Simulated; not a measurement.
# HfB₂/SiC/HfB₂, plane by plane

A film of SiC between HfB₂ on both sides, with empty space beyond the electrodes. The picture shows the structure after relaxing the atoms with PBE.

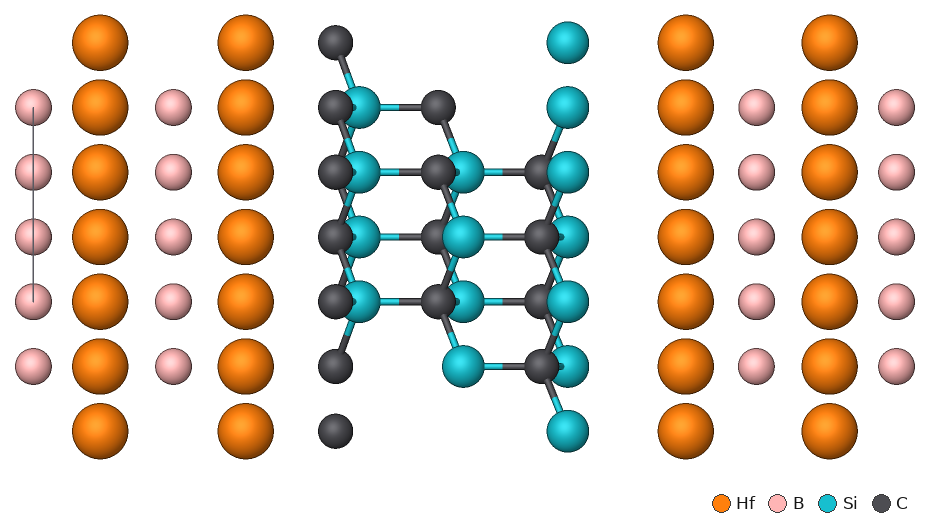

SiC has the zinc-blende structure here. Left to right the picture shows four planes of HfB₂, six planes that each hold Si or C, and four planes of HfB₂. From its first to its last plane the SiC film measures 5.65 Å. Next to it the electrodes' nearest planes stand 2.19 Å away on the left and 2.87 Å on the right. To share one net in the plane, the materials are stretched (+) or compressed (−) along the interface: SiC by +1.7 %.

| plane | atoms | distance to the next (Å) |
| --- | --- | --- |
| 1 | 2 B | 1.62 |
| 2 | 1 Hf | 1.78 |
| 3 | 2 B | 1.76 |
| 4 | 1 Hf | 2.19 |
| 5 | 1 C | 0.58 |
| 6 | 1 Si | 1.92 |
| 7 | 1 C | 0.61 |
| 8 | 1 Si | 1.90 |
| 9 | 1 C | 0.64 |
| 10 | 1 Si | 2.87 |
| 11 | 1 Hf | 1.72 |
| 12 | 2 B | 1.78 |
| 13 | 1 Hf | 1.63 |
| 14 | 2 B |  |

Measured cost: 33 s on 8 threads of Arm Neoverse N1, shared host (relaxation of atoms, PBE, Hf4Si3B8C3, 18 atoms, k-mesh 8×8×1, cutoff 420 eV).
